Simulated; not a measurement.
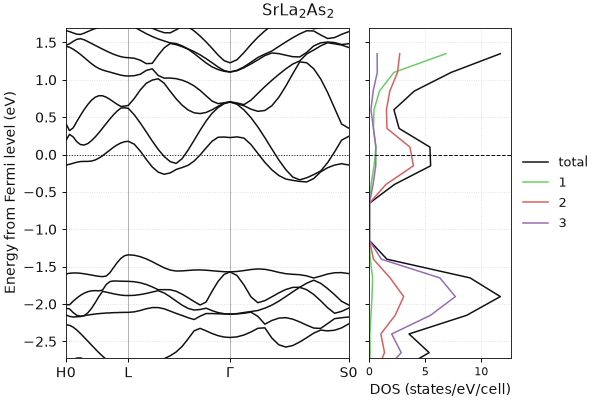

Band structure and density of states. Energies are counted from the Fermi level. The partial curves are projected on Löwdin-orthogonalised atomic shells.

System: SrLa$_{2}$As$_{2}$, space group R-3m (No. 166), 5 atoms in the cell, a structure borrowed from another compound.

Method: DFT with PBE, PAW plane waves, no spin polarisation, 9×9×4 k mesh, 420 eV cutoff.

**The numbered curves are projections. Which is which? The candidates: As 4p, La 4f, La 5d.**

1 is La 4f; 2 is La 5d; 3 is As 4p.

**Metal, semiconductor or insulator?**

A metal: 2 bands cross the Fermi level along this path.

The structure was built from a prototype or by substitution, so it need not be a known phase. The atoms aren't at rest in this cell (largest force 0.7 eV/Å), so the relaxed material can differ.

Run time: the run behind this (5 atoms in its input) needed 67 s of wall time on one thread (processor not recorded). The program was a development build.
